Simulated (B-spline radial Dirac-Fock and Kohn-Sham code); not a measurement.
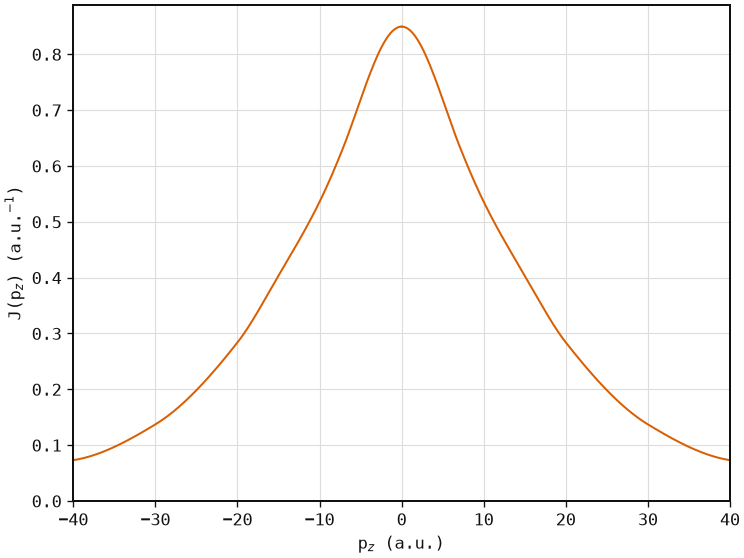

The total Compton profile J(pz). Species: the ion Sg⁷⁴⁺ ([Ar] 3d10 4s2 4p2). The calculation used the impulse approximation on the Dirac–Fock momentum density (average of configuration) (a radial B-spline solver).

**What is the area under the whole profile, from −∞ to ∞?**

32, the number of electrons.

**What is the peak value?**

J(0) = 0.850 a.u.⁻¹.
